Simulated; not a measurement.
Single-point calculation, with input and output: GdMg3

System: GdMg3 (8 atoms in the cell).
Method: DFT, PBE, plane waves, PAW.

The structure was built on a prototype by a generator; it need not be a known phase. The run did not end well. Figures and captions count atoms from 1; the log counts them from 0 in places.

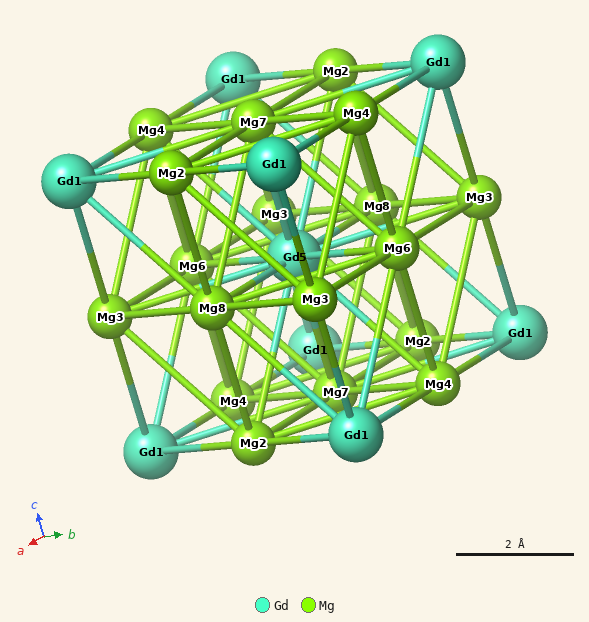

**Figure 1.** The structure (ball-and-stick view of the reduced cell, seen slightly off an axis; atoms are numbered from 1 in the order of the input). An atom can appear more than once, as a periodic image. Near neighbours in the periodic cell (some may lie outside the picture): Gd has 12 Mg at 3.32 Å; Mg has 4 Gd at 3.32 Å and 8 Mg at 3.32 Å.

Input file:
```yaml
crystal:
  lattice:
    - [4.6927417895, 0.0, 4.6927417895]
    - [0.0, 4.6927417895, 4.6927417895]
    - [0.0, 0.0, 9.385483579]
  atoms:
    - { symbol: Gd, position: [0.0, 0.0, 0.0], spin: 7.0 }
    - { symbol: Mg, position: [0.0, 0.5, 0.0] }
    - { symbol: Mg, position: [0.5, 0.5, 0.5] }
    - { symbol: Mg, position: [0.5, 0.0, 0.0] }
    - { symbol: Gd, position: [0.0, 0.0, 0.5], spin: -7.0 }
    - { symbol: Mg, position: [0.0, 0.5, 0.5] }
    - { symbol: Mg, position: [0.5, 0.5, 0.0] }
    - { symbol: Mg, position: [0.5, 0.0, 0.5] }
  symmetry: { detect: false }
basis:
  ecutwfc: 420
  ecutrho_ratio: 4
kpoints:
  mp_grid: { grid: [8, 8, 4] }
hamiltonian:
  xc: pbe
scf:
  occupations: { method: gaussian, width: 0.05 }
output:
  forces: true
  stress: true
  write_density: true
  write_potential: true
  elf: true
  volumetric_format: npy
magnetization:
  spin_polarized: true
```

Command:
```bash
dft run input.yaml --threads 2 --pin off --max-ram 2662MiB --backend cpu --events-out ev --progress --plain --runs-dir out
```

Output:
```
Engine: dft, aarch64-unknown-linux-gnu
Pseudopotentials: kind: paw
Pseudopotential: Gd, paw, valence charge 18, recommended cutoff 420 eV (normal), Gd.paw
Pseudopotential: Mg, paw, valence charge 10, recommended cutoff 420 eV (normal), Mg.paw
Functional definition: PBE
  parameter kappa = 0.804
  parameter beta = 0.06672455060314922
  exchange = pbe_x(kappa = kappa, mu = beta*pi^2/3)
  correlation = pbe_c(beta = beta)
Crystal: 8 atoms, lattice volume = 206.685 Å³
Basis set: ecut = 420 eV, 4015 PW (Γ), exchange–correlation on 90×90×128 points (8 copies of the dense FFT grid, shifted against one another)
Bands: 66, of which v1, the nominal top of the filled ones, is band 48 counted from 1 (47 counted from 0)
Symmetry: 1 space group operations
k-points: 132 of 256 (time reversal used)
Non-local potential: Gd, projectors of the file, l = 0: 3, l = 1: 2, l = 2: 2, l = 3: 3
Non-local potential: Mg, projectors of the file, l = 0: 3, l = 1: 2, l = 2: 1
PAW form: soft (Blöchl's): semilocal exchange-correlation on the pseudo side does not see the compensation charge
PAW one-centre angular grid: Gd, 590 points (default); XC on 64 Gauss nodes
PAW one-centre angular grid: Mg, 110 points (default); XC on 64 Gauss nodes
Initial density: superposition of atomic densities (chi_scale 0.1, normalization cell)
Starting moments: Σ|m| = 14 μB on 2 of 8 sites
Initial wavefunctions: pseudopotential atomic-orbital guess
Functional: x = pbe(κ = 0.804, μ = 0.2195149727645171), c = pbe(β = 0.06672455060314922)
iter 1 solved again at ethr=1.29e-3 eV; its pass at ethr=3.10e-3 eV (dr2=1.24e0 eV) is discarded
SCF iter   1: F=—  HF=-30207.594833 eV  |F-HF|=—  |Δ(HF+E_count)|=         —  Δρ=1.30e-2 (↑1.30e-2 ↓1.30e-2)  dr2=1.24e0  dr2_m=1.83e-1  M=-0.000 μB ∫|m|=15.096 μB  β_m=0.30  ethr=1.29e-3  ⟨swp⟩=1.7  Hψ=89435  notcnv=0
Mixer restart at iter 1: flushing history
preconditioner: auto → Kerker (q_TF=auto, 2.401 Å⁻¹)  [metal: Δε(μ)=0.015 eV  Ē_g=4.645 eV  σ=0.050 eV  W_gap=0.17  n_scr=58 (ndim 8)  ℏωp=14.6 eV  f_vac=0.000  D(μ)=11.10/eV (n_scr^D=112)]
spin=Collinear: Kerker preconditioning applied to the charge; magnetization (m = ρ↑ − ρ↓) channel mixes plain (no charge-response kernel on spin).
SCF iter   2: F=—  HF=-30207.589509 eV  |F-HF|=—  |Δ(HF+E_count)|=   5.32e-3  Δρ=1.13e-2 (↑1.13e-2 ↓1.13e-2)  dr2=8.72e-1  dr2_m=1.32e-1  M=-0.000 μB ∫|m|=15.328 μB  β_m=0.51  ethr=1.29e-3  ⟨swp⟩=2.0  Hψ=20024  notcnv=0
SCF iter   3: F=—  HF=-30207.844239 eV  |F-HF|=—  |Δ(HF+E_count)|=   2.55e-1  Δρ=5.11e-3 (↑5.11e-3 ↓5.11e-3)  dr2=1.01e-1  dr2_m=3.84e-2  M=-0.000 μB ∫|m|=16.239 μB  β_m=0.56  ethr=9.08e-4  ⟨swp⟩=3.1  Hψ=36462  notcnv=0
SCF iter   4: F=—  HF=-30207.893129 eV  |F-HF|=—  |Δ(HF+E_count)|=   4.89e-2  Δρ=1.79e-3 (↑1.79e-3 ↓1.79e-3)  dr2=3.63e-2  dr2_m=1.78e-3  M=-0.000 μB ∫|m|=16.867 μB  β_m=0.77  ethr=1.05e-4  ⟨swp⟩=2.9  Hψ=35504  notcnv=0  defer=1968
SCF iter   5: F=—  HF=-30207.906320 eV  |F-HF|=—  |Δ(HF+E_count)|=   1.32e-2  Δρ=7.83e-4 (↑7.83e-4 ↓7.83e-4)  dr2=1.69e-3  dr2_m=8.57e-4  M=0.000 μB ∫|m|=17.030 μB  β_m=0.88  ethr=3.78e-5  ⟨swp⟩=2.3  Hψ=31393  notcnv=0  defer=1968
SCF iter   6: F=—  HF=-30207.909893 eV  |F-HF|=—  |Δ(HF+E_count)|=   3.57e-3  Δρ=2.09e-4 (↑2.09e-4 ↓2.09e-4)  dr2=3.07e-4  dr2_m=3.90e-5  M=-0.000 μB ∫|m|=17.160 μB  β_m=0.94  ethr=1.76e-6  ⟨swp⟩=2.8  Hψ=33746  notcnv=0  defer=1974
```

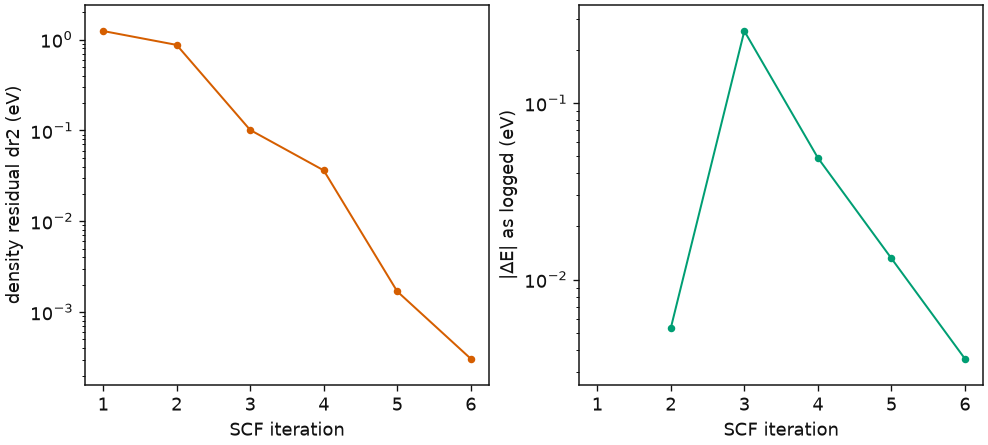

**Figure 2.** Convergence of the self-consistent field: density residual dr2 and size of the energy change against the SCF iteration. The run ended after 6 iterations.

```
Error: SIGTERM received: cancelled by the caller after 6 completed SCF iterations
```

Outcome:

```json
{"quantity": "outcome", "value": "stopped at the time limit"}
{"quantity": "space group (tolerance 0.01 Å)", "value": "Pm-3m (221)"}
{"quantity": "hardware", "value": "2 threads of Arm Neoverse V2, 24 GiB of memory available, shared host"}
{"quantity": "wall time", "value": "1.8 min (CPU time 3.5 min)"}
{"quantity": "peak memory", "value": "1.8 GiB"}
```

Diagnosis:

Settings chosen away from the usual ones: crystal.symmetry = {"detect": false}. The run was cut off by its time limit, so the output is incomplete. Warnings of the run: cancelled by the caller after 6 completed SCF iterations.
